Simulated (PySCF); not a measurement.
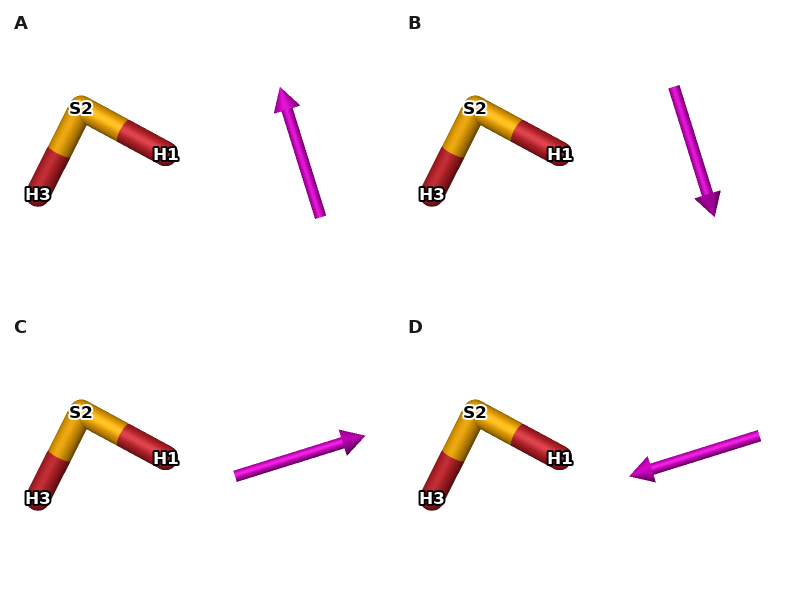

The same molecule four times, each with an arrow. Computed geometry: PBE0-D3(BJ)/def2-SVP optimisation. No frequency run is at hand to confirm it as a minimum. Properties computed with BHandHLYP/pcJ-1, gas phase (PySCF 2.14.0).

Question: Which arrow points along the dipole moment, from the negative to the positive end?

Answer: B. The dipole moment is 1.39 D; it points from the side of S2 to the side of H1, H3 (the outermost atoms at the two ends).

The BHandHLYP/pcJ-1 indirect spin-spin coupling run behind this (3 atoms in its input) took 1.1 s of wall time on one thread of Arm Neoverse N1, with a peak memory of 0.24 GiB. The host was shared with other jobs.
